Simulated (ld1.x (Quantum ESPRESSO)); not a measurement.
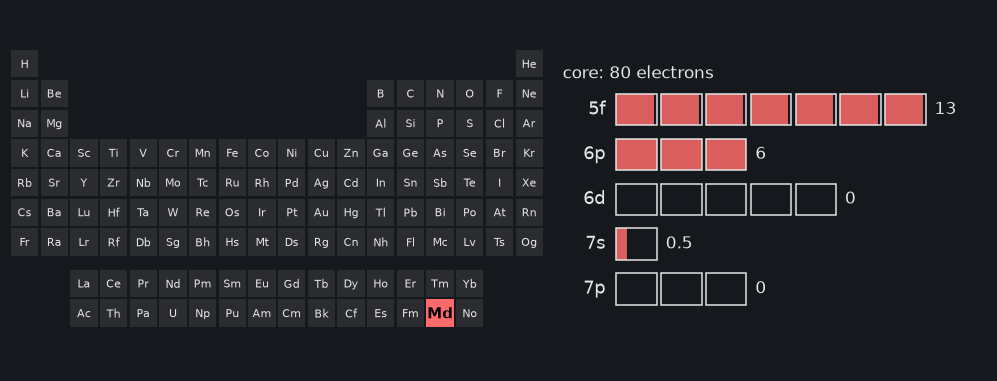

Left, the place of mendelevium in the periodic table; right, the valence shells of the reference configuration: a box for each of the 2l + 1 orbitals, shaded by the share of the shell that is filled, with the electron count at the right.

# Pseudopotential generation for Md (part 1 of 2)

System: mendelevium (Md, Z = 101), core [Xe] 4f14 5d10 6s2, reference valence 5f13 6p6 6d0 7s0.5 7p0 (an ion of charge +1.5), valence charge 21.
Method: ultrasoft potential, PBE, scalar-relativistic, made with ld1.x (Quantum ESPRESSO) 7.5.

### Summary

- outcome: generated, but the overlap operator is not positive, so unusable
- ghost test: ghost states below the valence levels: s at -683.6 eV, s at -39.3 eV (p not tested) (spherical-Bessel basis up to 400 Ry, 20 bohr box)
- configuration tests: 2 of 7 tests not solved
- lowest eigenvalue of the overlap operator S in a Bessel basis (separate test): -0.22 (p channel); it is negative, so in a basis up to 400 Ry S is not positive definite
- density cutoff estimated by the generator: 543 Ry
- largest excitation error among the tests solved: +26 meV (all-electron minus pseudo) for 5f13 6p6 6d0 7s0 7p2
- range over which the phases arctan(r u′/u) at the test radius agree within 0.05 rad (a looser test near the poles than one of phase shifts): s: between about -2.9 and 3.0 Ry; d: up to about 1.7 Ry; f: over the whole range computed; p: not judged
- hardware: 1 CPU thread, shared host
- wall time: 4.3 s

### Notes

The potential has a bound ghost state, so it can't be used as it stands. The scattering phases part by more than π/2 and stay apart in p from about −0.4 Ry: a level there is either far displaced or one that only the pseudo-atom has. The p channel couldn't be tested for ghost states or cutoffs, since the overlap operator isn't positive definite there.

### Input file
```
 &input
   title='Md', zed=101., rel=1, dft='PBE', iswitch=3,
   config='[Rn] 5f13 6d0 7s0.5 7p0',
   nld=4, rlderiv=3.05, eminld=-5.0, emaxld=5.0, deld=0.02
 /
 &inputp
   pseudotype=3, tm=.true., lloc=-1, rcloc=1.30,
   nlcc=.true., new_core_ps=.true.,
   which_augfun='PSQ', rmatch_augfun_nc=.true.,
   file_pseudopw='Md.UPF', file_wfcaegen='ae.wfc', file_wfcncgen='nc.wfc', file_beta='beta', file_chi='chi', file_wfcusgen='us.wfc'
 /
8
7S  1  0   0.50   0.00  2.45  2.80  0.0
7S  1  0   0.00  -0.60  2.45  2.80  0.0
6P  2  1   6.00   0.00  2.05  2.40  0.0
7P  3  1   0.00   0.00  2.05  2.40  0.0
6D  3  2   0.00   0.00  2.30  2.75  0.0
6D  3  2   0.00  -0.30  2.30  2.75  0.0
5F  4  3  13.00   0.00  1.05  1.10  0.0
5F  4  3   0.00  -0.35  1.05  1.10  0.0
 &test
   configts(1)='5f13 6p6 6d0 7s0.5 7p0'
 /
```

### Input of the test run
```
 &input
   title='Md', zed=101., rel=1, dft='PBE', iswitch=2,
   config='[Rn] 5f13 6d0 7s0.5 7p0'
 /
 &test
   file_pseudo='Md.UPF', nconf=8,
   configts(1)='5f13 6p6 6d0 7s0.5 7p0',
   configts(2)='5f13 6p6 6d0 7s2 7p0',
   configts(3)='5f13 6p6 6d0 7s1 7p0',
   configts(4)='5f13 6p6 6d0 7s0 7p0',
   configts(5)='5f13 6p6 6d0 7s1.5 7p0',
   configts(6)='5f12 6p6 6d0 7s0 7p0',
   configts(7)='5f13 6p6 6d0 7s0 7p2',
   configts(8)='5f13 6p6 6d0.5 7s1.5 7p0'
 /
```

Launched with:
```bash
ld1.x < Md.in > Md.out
```

### Output
```
     Program LD1 v.7.5
     --------------------------- All-electron run ----------------------------

     Md
     scalar relativistic calculation

     atomic number is101.00
     dft =PBE   lsd =0 sic =0 latt =0  beta=0.20 tr2=1.0E-14
     Exchange-correlation= PBE
                           (   1   4   3   4   0   0   0)
     mesh =1299 r(mesh) = 100.47204 a.u. xmin = -7.00 dx = 0.01250
     1 Ry =  13.60569312 eV, c = 137.03599908

     n l     nl                  e(Ry)          e(Ha)          e(eV)
     1 0     1S 1( 2.00)    -10782.5048     -5391.2524   -146703.4509
     2 0     2S 1( 2.00)     -2092.5844     -1046.2922    -28471.0612
     2 1     2P 1( 6.00)     -1668.8010      -834.4005    -22705.1950
     3 0     3S 1( 2.00)      -543.9433      -271.9717     -7400.7262
     3 1     3P 1( 6.00)      -428.9390      -214.4695     -5836.0124
     4 0     4S 1( 2.00)      -146.2481       -73.1241     -1989.8070
     4 1     4P 1( 6.00)      -108.9025       -54.4513     -1481.6947
     3 2     3D 1(10.00)      -344.4333      -172.2167     -4686.2539
     5 0     5S 1( 2.00)       -34.2551       -17.1276      -466.0650
     5 1     5P 1( 6.00)       -22.2662       -11.1331      -302.9476
     4 2     4D 1(10.00)       -76.6968       -38.3484     -1043.5135
     6 0     6S 1( 2.00)        -5.3579        -2.6789       -72.8977
     5 2     5D 1(10.00)       -11.1933        -5.5967      -152.2928
     4 3     4F 1(14.00)       -44.3358       -22.1679      -603.2190
     6 1     6P 1( 6.00)        -2.6527        -1.3263       -36.0917
     5 3     5F 1(13.00)        -1.1906        -0.5953       -16.1996
     6 2     6D 1( 0.00)        -0.6935        -0.3467        -9.4354
     7 0     7S 1( 0.50)        -0.9387        -0.4694       -12.7717
     7 1     7P 1( 0.00)        -0.5614        -0.2807        -7.6385

     final scf error:  5.5E-15 reached in  39 iterations

     Etot =  -71307.091337 Ry,  -35653.545668 Ha, -970182.402221 eV

     Ekin =   88186.780474 Ry,   44093.390237 Ha, 1199842.272633 eV
     Encl = -184466.513144 Ry,  -92233.256572 Ha,-2509794.769302 eV
     Eh   =   26095.201244 Ry,   13047.600622 Ha,  355043.300113 eV
     Exc  =   -1122.559911 Ry,    -561.279956 Ha,  -15273.205665 eV

     normalization and overlap integrals

     s(1S/1S) =  1.000000  <r> =   0.0118  <r2> =    0.0002  r(max) =   0.0067
     s(2S/2S) =  1.000000  <r> =   0.0494  <r2> =    0.0029  r(max) =   0.0412
     s(2P/2P) =  1.000000  <r> =   0.0475  <r2> =    0.0028  r(max) =   0.0368
     s(3S/3S) =  1.000000  <r> =   0.1278  <r2> =    0.0188  r(max) =   0.1176
     s(3P/3P) =  1.000000  <r> =   0.1346  <r2> =    0.0211  r(max) =   0.1237
     s(4S/4S) =  1.000000  <r> =   0.2743  <r2> =    0.0849  r(max) =   0.2618
     s(4P/4P) =  1.000000  <r> =   0.3003  <r2> =    0.1023  r(max) =   0.2858
     s(3D/3D) =  1.000000  <r> =   0.1231  <r2> =    0.0177  r(max) =   0.1013
     s(5S/5S) =  1.000000  <r> =   0.5552  <r2> =    0.3446  r(max) =   0.5339
     s(5P/5P) =  1.000000  <r> =   0.6321  <r2> =    0.4484  r(max) =   0.5974
     s(4D/4D) =  1.000000  <r> =   0.3102  <r2> =    0.1105  r(max) =   0.2893
     s(6S/6S) =  1.000000  <r> =   1.2266  <r2> =    1.6833  r(max) =   1.1161
     s(5D/5D) =  1.000000  <r> =   0.7295  <r2> =    0.6044  r(max) =   0.6686
     s(4F/4F) =  1.000000  <r> =   0.2995  <r2> =    0.1041  r(max) =   0.2460
     s(6P/6P) =  1.000000  <r> =   1.5781  <r2> =    2.8139  r(max) =   1.3804
     s(5F/5F) =  1.000000  <r> =   1.0807  <r2> =    1.4510  r(max) =   0.8064
     s(6D/6D) =  1.000000  <r> =   2.8273  <r2> =    9.4331  r(max) =   2.1380
     s(7S/7S) =  1.000000  <r> =   3.3156  <r2> =   12.3176  r(max) =   2.8860
     s(7P/7P) =  1.000000  <r> =   4.5555  <r2> =   23.2054  r(max) =   4.0446

     ------------------------ End of All-electron run ------------------------

     --------------------- Generating US pseudopotential ---------------------

      Generating local potential from pseudized AE potential:
      Matching radius rcloc =   1.3000

      Local pseudo, rcloc= 1.297 Estimated cut-off energy=    14.79 Ry

      Computing core charge for nlcc:

       r > 0.78 : true rho core
      Core charge pseudized with two Bessel functions
      Integrated core pseudo-charge :  32.65
      Wfc-us  7S rcutus= 2.815  Estimated cut-off energy=     5.52 Ry
      Wfc-us  7S rcutus= 2.815  Estimated cut-off energy=     5.97 Ry
      Wfc-us  6P rcutus= 2.423  Estimated cut-off energy=    14.53 Ry
      Wfc-us  7P rcutus= 2.423  Estimated cut-off energy=    26.76 Ry
      Wfc-us  6D rcutus= 2.745  Estimated cut-off energy=    15.06 Ry
      Wfc-us  6D rcutus= 2.745  Estimated cut-off energy=    16.37 Ry
      Wfc-us  5F rcutus= 1.089  Estimated cut-off energy=   131.97 Ry
      Wfc-us  5F rcutus= 1.089  Estimated cut-off energy=   134.87 Ry

     Q pseudized with Bessel functions
     Expected ecutrho=     543.0885 due to l1=  3   l2=  3

     ------------------- End of pseudopotential generation -------------------

     --------------------------- All-electron run ----------------------------

     Md
     scalar relativistic calculation

     atomic number is101.00
     dft =PBE   lsd =0 sic =0 latt =0  beta=0.20 tr2=1.0E-14
     Exchange-correlation= PBE
                           (   1   4   3   4   0   0   0)
     mesh =1299 r(mesh) = 100.47204 a.u. xmin = -7.00 dx = 0.01250
     1 Ry =  13.60569312 eV, c = 137.03599908

     n l     nl                  e(Ry)          e(Ha)          e(eV)
     1 0     1S 1( 2.00)    -10782.5048     -5391.2524   -146703.4509
     2 0     2S 1( 2.00)     -2092.5844     -1046.2922    -28471.0612
     2 1     2P 1( 6.00)     -1668.8010      -834.4005    -22705.1950
     3 0     3S 1( 2.00)      -543.9433      -271.9717     -7400.7262
     3 1     3P 1( 6.00)      -428.9390      -214.4695     -5836.0124
     4 0     4S 1( 2.00)      -146.2481       -73.1241     -1989.8070
     4 1     4P 1( 6.00)      -108.9025       -54.4513     -1481.6947
     3 2     3D 1(10.00)      -344.4333      -172.2167     -4686.2539
     5 0     5S 1( 2.00)       -34.2551       -17.1276      -466.0650
     5 1     5P 1( 6.00)       -22.2662       -11.1331      -302.9476
     4 2     4D 1(10.00)       -76.6968       -38.3484     -1043.5135
     6 0     6S 1( 2.00)        -5.3579        -2.6789       -72.8977
     5 2     5D 1(10.00)       -11.1933        -5.5967      -152.2928
     4 3     4F 1(14.00)       -44.3358       -22.1679      -603.2190
     6 1     6P 1( 6.00)        -2.6527        -1.3263       -36.0917
     5 3     5F 1(13.00)        -1.1906        -0.5953       -16.1996
     6 2     6D 1( 0.00)        -0.6935        -0.3467        -9.4354
     7 0     7S 1( 0.50)        -0.9387        -0.4694       -12.7717
     7 1     7P 1( 0.00)        -0.5614        -0.2807        -7.6385

     final scf error:  5.5E-15 reached in  39 iterations

     Etot =  -71307.091337 Ry,  -35653.545668 Ha, -970182.402221 eV

     Ekin =   88186.780474 Ry,   44093.390237 Ha, 1199842.272633 eV
     Encl = -184466.513144 Ry,  -92233.256572 Ha,-2509794.769302 eV
     Eh   =   26095.201244 Ry,   13047.600622 Ha,  355043.300113 eV
     Exc  =   -1122.559911 Ry,    -561.279956 Ha,  -15273.205665 eV

     normalization and overlap integrals

     s(1S/1S) =  1.000000  <r> =   0.0118  <r2> =    0.0002  r(max) =   0.0067
     s(2S/2S) =  1.000000  <r> =   0.0494  <r2> =    0.0029  r(max) =   0.0412
     s(2P/2P) =  1.000000  <r> =   0.0475  <r2> =    0.0028  r(max) =   0.0368
     s(3S/3S) =  1.000000  <r> =   0.1278  <r2> =    0.0188  r(max) =   0.1176
     s(3P/3P) =  1.000000  <r> =   0.1346  <r2> =    0.0211  r(max) =   0.1237
     s(4S/4S) =  1.000000  <r> =   0.2743  <r2> =    0.0849  r(max) =   0.2618
     s(4P/4P) =  1.000000  <r> =   0.3003  <r2> =    0.1023  r(max) =   0.2858
     s(3D/3D) =  1.000000  <r> =   0.1231  <r2> =    0.0177  r(max) =   0.1013
     s(5S/5S) =  1.000000  <r> =   0.5552  <r2> =    0.3446  r(max) =   0.5339
     s(5P/5P) =  1.000000  <r> =   0.6321  <r2> =    0.4484  r(max) =   0.5974
     s(4D/4D) =  1.000000  <r> =   0.3102  <r2> =    0.1105  r(max) =   0.2893
     s(6S/6S) =  1.000000  <r> =   1.2266  <r2> =    1.6833  r(max) =   1.1161
     s(5D/5D) =  1.000000  <r> =   0.7295  <r2> =    0.6044  r(max) =   0.6686
     s(4F/4F) =  1.000000  <r> =   0.2995  <r2> =    0.1041  r(max) =   0.2460
     s(6P/6P) =  1.000000  <r> =   1.5781  <r2> =    2.8139  r(max) =   1.3804
     s(5F/5F) =  1.000000  <r> =   1.0807  <r2> =    1.4510  r(max) =   0.8064
     s(6D/6D) =  1.000000  <r> =   2.8273  <r2> =    9.4331  r(max) =   2.1380
     s(7S/7S) =  1.000000  <r> =   3.3156  <r2> =   12.3176  r(max) =   2.8860
     s(7P/7P) =  1.000000  <r> =   4.5555  <r2> =   23.2054  r(max) =   4.0446

     ------------------------ End of All-electron run ------------------------

     Computing logarithmic derivative in   3.05307
     Computing logarithmic derivative in   3.05307
     Computing the partial wave expansion
     R is outside the sphere for l=    0 j= 0.00
     R is outside the sphere for l=    0 j= 0.00
     R is outside the sphere for l=    1 j= 0.00
     R is outside the sphere for l=    1 j= 0.00
     R is outside the sphere for l=    2 j= 0.00
     R is outside the sphere for l=    2 j= 0.00
     R is outside the sphere for l=    3 j= 0.00
     R is outside the sphere for l=    3 j= 0.00

     ---------------------- Testing the pseudopotential ----------------------

     Md
     scalar relativistic calculation

     atomic number is101.00   valence charge is 21.00
     dft =PBE   lsd =0 sic =0 latt =0  beta=0.20 tr2=1.0E-14
     mesh =1299 r(mesh) = 100.47204 xmin = -7.00 dx = 0.01250

     n l     nl             e AE (Ry)        e PS (Ry)    De AE-PS (Ry)
     4 3     5F   1(13.00)       -1.19065       -1.19065       -0.00000
     2 1     6P   1( 6.00)       -2.65269       -2.65269       -0.00000
     3 2     6D   1( 0.00)       -0.69349       -0.69349        0.00000
     1 0     7S   1( 0.50)       -0.93870       -0.93870        0.00000
     3 1     7P   1( 0.00)       -0.56142       -0.56142       -0.00000

     eps = 9.6E-15  iter =  4

     Etot =  -71307.091337 Ry,  -35653.545668 Ha, -970182.402221 eV
     Etotps =  -424.638574 Ry,    -212.319287 Ha,   -5777.502130 eV

     Ekin =     215.882270 Ry,     107.941135 Ha,    2937.227921 eV
     Encl =    -793.111774 Ry,    -396.555887 Ha,  -10790.835416 eV
     Ehrt =     281.261393 Ry,     140.630696 Ha,    3826.756196 eV
     Ecxc =    -164.682594 Ry,     -82.341297 Ha,   -2240.620839 eV
     (Ecc =    -116.009727 Ry,     -58.004864 Ha,   -1578.392750 eV)
     Epseu=      36.012131 Ry,      18.006066 Ha,     489.970008 eV

     ---------------------- End of pseudopotential test ----------------------
```

### Output of the test run (extracts)
```
     ---------------------- Testing the pseudopotential ----------------------

     Md
     scalar relativistic calculation

     atomic number is101.00   valence charge is 21.00
     dft =PBE   lsd =0 sic =0 latt =0  beta=0.20 tr2=1.0E-14
     mesh =1299 r(mesh) = 100.47204 xmin = -7.00 dx = 0.01250

     n l     nl             e AE (Ry)        e PS (Ry)    De AE-PS (Ry)
     4 3     5F   1(13.00)       -1.19065       -1.19065       -0.00000
     2 1     6P   1( 6.00)       -2.65269       -2.65269       -0.00000
     3 2     6D   1( 0.00)       -0.69349       -0.69349        0.00000
     1 0     7S   1( 0.50)       -0.93870       -0.93870        0.00000
     3 1     7P   1( 0.00)       -0.56142       -0.56142       -0.00000

     eps = 9.6E-15  iter =  4

     Etot =  -71307.091337 Ry,  -35653.545669 Ha, -970182.402231 eV
     Etotps =  -424.638574 Ry,    -212.319287 Ha,   -5777.502130 eV

     Ekin =     215.882270 Ry,     107.941135 Ha,    2937.227921 eV
     Encl =    -793.111774 Ry,    -396.555887 Ha,  -10790.835416 eV
     Ehrt =     281.261393 Ry,     140.630696 Ha,    3826.756196 eV
     Ecxc =    -164.682594 Ry,     -82.341297 Ha,   -2240.620839 eV
     (Ecc =    -116.009727 Ry,     -58.004864 Ha,   -1578.392750 eV)
     Epseu=      36.012131 Ry,      18.006066 Ha,     489.970008 eV

     ---------------------- End of pseudopotential test ----------------------

     ---------------------- Testing the pseudopotential ----------------------

     Md
     scalar relativistic calculation

     atomic number is101.00   valence charge is 21.00
     dft =PBE   lsd =0 sic =0 latt =0  beta=0.20 tr2=1.0E-14
     mesh =1299 r(mesh) = 100.47204 xmin = -7.00 dx = 0.01250

     n l     nl             e AE (Ry)        e PS (Ry)    De AE-PS (Ry)
     4 3     5F   1(13.00)       -0.39584       -0.33104       -0.06480  !
     2 1     6P   1( 6.00)       -1.85631       -1.82839       -0.02792  !
     3 2     6D   1( 0.00)       -0.02714       -0.02907        0.00193
     1 0     7S   1( 2.00)       -0.30032       -0.30092        0.00060
     3 1     7P   1( 0.00)       -0.05948       -0.06335        0.00387

     eps = 5.8E-15  iter = 40

     Etot =  -71308.003404 Ry,  -35654.001702 Ha, -970194.811524 eV
     Etotps =  -425.550854 Ry,    -212.775427 Ha,   -5789.914329 eV
     dEtot_ae =      -0.912066 Ry
     dEtot_ps =      -0.912280 Ry,   Delta E=       0.000214 Ry

     Ekin =     217.398792 Ry,     108.699396 Ha,    2957.861254 eV
     Encl =    -812.374758 Ry,    -406.187379 Ha,  -11052.921652 eV
     Ehrt =     298.298194 Ry,     149.149097 Ha,    4058.553683 eV
     Ecxc =    -165.382924 Ry,     -82.691462 Ha,   -2250.149317 eV
     (Ecc =    -116.009727 Ry,     -58.004864 Ha,   -1578.392750 eV)
     Epseu=      36.509842 Ry,      18.254921 Ha,     496.741703 eV

     ---------------------- End of pseudopotential test ----------------------

     ---------------------- Testing the pseudopotential ----------------------

     Md
     scalar relativistic calculation

     atomic number is101.00   valence charge is 21.00
     dft =PBE   lsd =0 sic =0 latt =0  beta=0.20 tr2=1.0E-14
     mesh =1299 r(mesh) = 100.47204 xmin = -7.00 dx = 0.01250

     n l     nl             e AE (Ry)        e PS (Ry)    De AE-PS (Ry)
     4 3     5F   1(13.00)       -0.90495       -0.83812       -0.06684  !
     2 1     6P   1( 6.00)       -2.36702       -2.33524       -0.03178  !
     3 2     6D   1( 0.00)       -0.44853       -0.44854        0.00001
     1 0     7S   1( 1.00)       -0.71145       -0.71003       -0.00141
     3 1     7P   1( 0.00)       -0.37841       -0.38166        0.00325

     eps = 7.2E-15  iter = 46

     Etot =  -71307.502977 Ry,  -35653.751488 Ha, -970188.002869 eV
     Etotps =  -425.050293 Ry,    -212.525146 Ha,   -5783.103842 eV
     dEtot_ae =      -0.411639 Ry
     dEtot_ps =      -0.411718 Ry,   Delta E=       0.000079 Ry

     Ekin =     217.964500 Ry,     108.982250 Ha,    2965.558104 eV
     Encl =    -801.698172 Ry,    -400.849086 Ha,  -10907.659308 eV
     Ehrt =     287.958561 Ry,     143.979281 Ha,    3917.875818 eV
     Ecxc =    -165.062842 Ry,     -82.531421 Ha,   -2245.794376 eV
     (Ecc =    -116.009727 Ry,     -58.004864 Ha,   -1578.392750 eV)
     Epseu=      35.787660 Ry,      17.893830 Ha,     486.915919 eV

     ---------------------- End of pseudopotential test ----------------------

     ---------------------- Testing the pseudopotential ----------------------

     Md
     scalar relativistic calculation

     atomic number is101.00   valence charge is 21.00
     dft =PBE   lsd =0 sic =0 latt =0  beta=0.20 tr2=1.0E-14
     mesh =1299 r(mesh) = 100.47204 xmin = -7.00 dx = 0.01250

     n l     nl             e AE (Ry)        e PS (Ry)    De AE-PS (Ry)
     4 3     5F   1(13.00)       -1.49354       -1.53031        0.03677  !
     2 1     6P   1( 6.00)       -2.95476       -2.97208        0.01732  !
     3 2     6D   1( 0.00)       -0.95286       -0.95555        0.00269
     1 0     7S   1( 0.00)       -1.17314       -1.17537        0.00223
     3 1     7P   1( 0.00)       -0.74001       -0.71515       -0.02486  !

     eps = 6.8E-15  iter = 22

     Etot =  -71306.563293 Ry,  -35653.281647 Ha, -970175.217824 eV
     Etotps =  -424.109643 Ry,    -212.054822 Ha,   -5770.305654 eV
     dEtot_ae =       0.528044 Ry
     dEtot_ps =       0.528931 Ry,   Delta E=      -0.000887 Ry

     Ekin =     216.195690 Ry,     108.097845 Ha,    2941.492213 eV
     Encl =    -785.444791 Ry,    -392.722395 Ha,  -10686.520786 eV
     Ehrt =     274.824158 Ry,     137.412079 Ha,    3739.173163 eV
     Ecxc =    -164.405846 Ry,     -82.202923 Ha,   -2236.855494 eV
     (Ecc =    -116.009727 Ry,     -58.004864 Ha,   -1578.392750 eV)
     Epseu=      34.721145 Ry,      17.360573 Ha,     472.405250 eV

     ---------------------- End of pseudopotential test ----------------------

     ---------------------- Testing the pseudopotential ----------------------

     Md
     scalar relativistic calculation

     atomic number is101.00   valence charge is 21.00
     dft =PBE   lsd =0 sic =0 latt =0  beta=0.20 tr2=1.0E-14
     mesh =1299 r(mesh) = 100.47204 xmin = -7.00 dx = 0.01250

     n l     nl             e AE (Ry)        e PS (Ry)    De AE-PS (Ry)
     4 3     5F   1(13.00)       -0.63896       -0.57900       -0.05996  !
     2 1     6P   1( 6.00)       -2.10039       -2.07353       -0.02686  !
     3 2     6D   1( 0.00)       -0.22431       -0.22552        0.00121
     1 0     7S   1( 1.50)       -0.49833       -0.49812       -0.00020
     3 1     7P   1( 0.00)       -0.20999       -0.21393        0.00394

     eps = 5.5E-07  iter =201

     Etot =  -71307.804587 Ry,  -35653.902293 Ha, -970192.106480 eV
     Etotps =  -425.360716 Ry,    -212.680358 Ha,   -5787.327365 eV
     dEtot_ae =      -0.713249 Ry
     dEtot_ps =      -0.722141 Ry,   Delta E=       0.008892 Ry

     Ekin =     217.251418 Ry,     108.625709 Ha,    2955.856126 eV
     Encl =    -807.061580 Ry,    -403.530790 Ha,  -10980.632188 eV
     Ehrt =     293.221852 Ry,     146.610926 Ha,    3989.486539 eV
     Ecxc =    -165.210462 Ry,     -82.605231 Ha,   -2247.802851 eV
     (Ecc =    -116.009727 Ry,     -58.004864 Ha,   -1578.392750 eV)
     Epseu=      36.438056 Ry,      18.219028 Ha,     495.765008 eV

     ---------------------- End of pseudopotential test ----------------------
```

(Continued in part 2.)
